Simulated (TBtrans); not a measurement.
# Conductance against thickness: layers of CaO(001) between Pb(100) leads

Runs of layers of CaO(001) between Pb(100) leads, by PBE in SIESTA and TBtrans, DZP basis; each point is a run of its own. The atoms stand where they were built, without relaxation. Spin–orbit coupling is left out, which changes the bands of Pb strongly. Both spins are treated alike. The vertical scale is logarithmic.

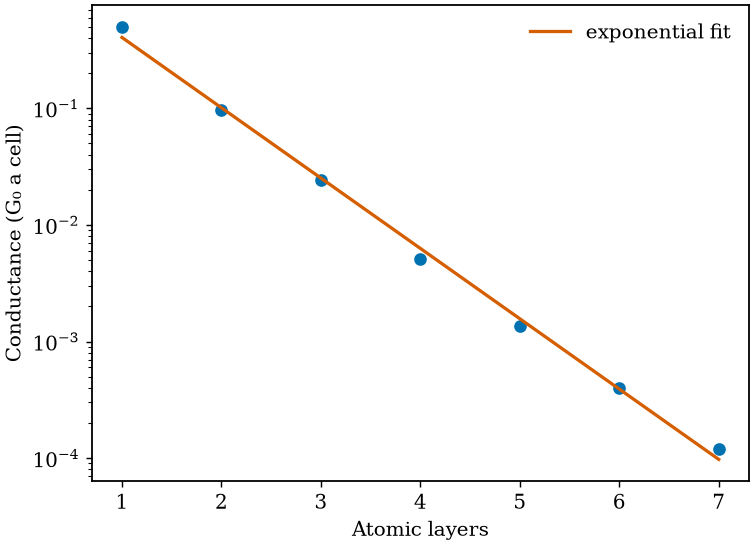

The conductance falls by a factor e for every 0.72 layers, which is a decay of β = 1.39 per layer.

| Atomic layers | Conductance (G₀ a cell) |
| --- | --- |
| 1 | 0.497 |
| 2 | 0.0967 |
| 3 | 0.0243 |
| 4 | 0.00512 |
| 5 | 0.00137 |
| 6 | 0.000399 |
| 7 | 0.000119 |

Unless a measurement is named, the values are calculated.

Wall times in the study that this comes from, which may hold more runs than are used here (TBtrans, transmission, PBE, k-mesh 8×8×2, basis DZP, transverse mesh 14×14), all on 4 MPI ranks of Intel Xeon at 2.60GHz (Ice Lake), shared host:

| formula | atoms | wall time |
| --- | --- | --- |
| CaPb13O | 15 | 42 s |
| CaPb6O | 16 | 41 s |
| Ca3Pb13O3 | 19 | 42 s |
| CaPb3O | 20 | 43 s |
| Ca5Pb13O5 | 23 | 44 s |
| CaPb2O | 24 | 44 s |
| Ca7Pb13O7 | 27 | 47 s |

Each time is that of one step. Some steps read the files of earlier runs, which need not all be listed here.
